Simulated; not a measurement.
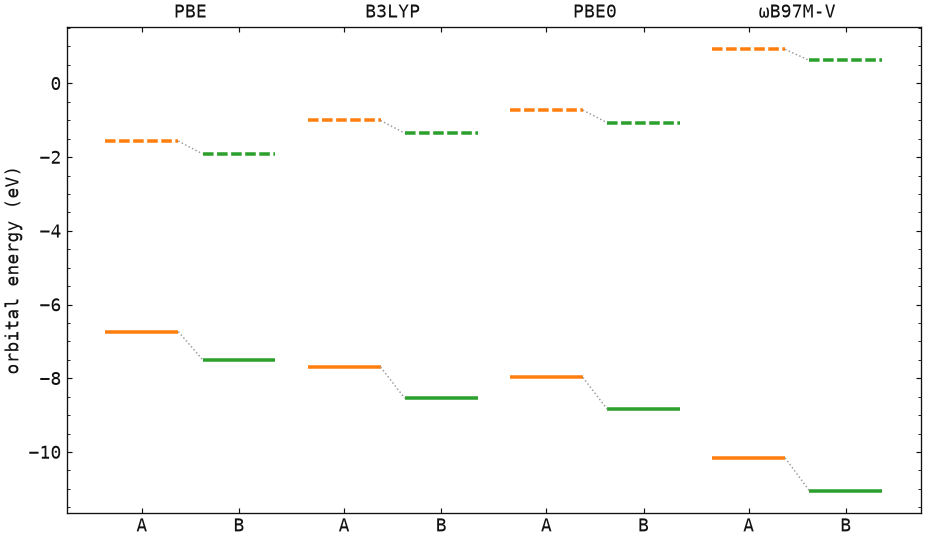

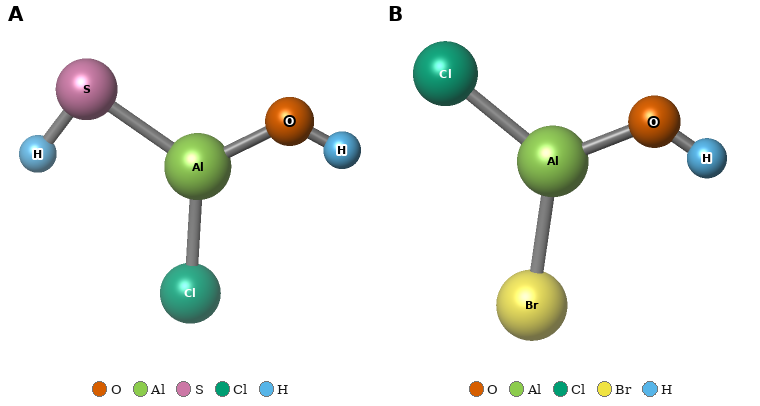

One change: A, AlH₂SOCl (SMILES [OH][Al]([SH])[Cl]), becomes B, AlHOBrCl (SMILES [OH][Al]([Cl])[Br]). SH on Al is replaced by Br. HOMO (solid) and LUMO (dashed) computed in def2-TZVPP at PBE0-D4/def2-TZVP geometries, both minima by their frequencies, gas phase. Empty levels above zero depend strongly on the basis.

### What does the change do to HOMO and LUMO?

PBE: the HOMO falls by 0.76 eV, the LUMO falls by 0.35 eV, and the separation goes from 5.17 to 5.58 eV. B3LYP: the HOMO falls by 0.85 eV, the LUMO falls by 0.34 eV, and the separation goes from 6.69 to 7.19 eV. PBE0: the HOMO falls by 0.86 eV, the LUMO falls by 0.34 eV, and the separation goes from 7.25 to 7.77 eV. ωB97M-V: the HOMO falls by 0.90 eV, the LUMO falls by 0.30 eV, and the separation goes from 11.08 to 11.67 eV.

### Do the functionals agree on the effect?

They agree on the direction for both levels; the HOMO shift lies between −0.90 and −0.76 eV and the LUMO shift between −0.35 and −0.30 eV, while the separations themselves differ by up to 6.1 eV between functionals.
